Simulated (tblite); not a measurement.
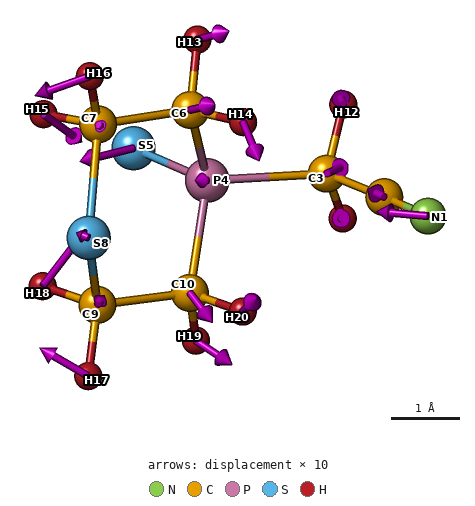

This is a relaxation of C6H10NPS2. The starting structure is drawn; purple arrows show the displacements, 10 times their true length. The two geometries are superimposed by the best rigid fit.

A ball-and-stick model, seen at a tilt.

Level of theory: GFN2-xTB geometry optimisation, gas phase in tblite. 

Question: What happened in the run?

Answer: The energy falls by 4.03 kcal/mol in 52 geometry steps. An H atom moves most after the best rigid fit: 0.11 Å. Largest moves by element: H 0.11 Å, S 0.10 Å, N 0.08 Å, C 0.07 Å, P 0.03 Å. Some distances before and after: C–P 1.800 → 1.865 Å, C–P 1.803 → 1.845 Å, C–N 1.169 → 1.144 Å, C–C 1.446 → 1.431 Å. Bond angles that change, for instance: P–C–C 112.8° → 108.3°, C–C–P 115.3° → 110.9°, H–C–H 106.2° → 109.4°.
